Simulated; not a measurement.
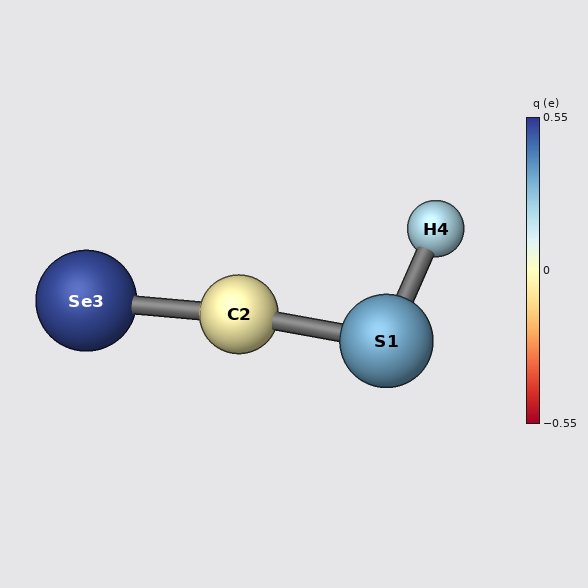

Atoms are coloured by their Mulliken charges. Charge +1, singlet. Computed geometry: PBE-D4/def2-SVP optimisation. No frequency run is at hand to confirm it as a minimum. Level of theory: RKS PBE-D4/def2-SVP.

### Which atom carries the highest charge (most positive or least negative)?

Se3 (0.51 e).

### And the lowest?

C2 (−0.04 e).

List the Mulliken charges.

| atom | value (e) |
| --- | --- |
| S1 | 0.32 |
| C2 | −0.04 |
| Se3 | 0.51 |
| H4 | 0.21 |

Mulliken values depend strongly on the basis set and can even reverse the polarity of a bond.

Cost: the run behind this (4 atoms in its input) took 4.2 s on 2 threads of Intel Xeon 6975P-C. The host was shared, so the time is rough. The program was a development build.
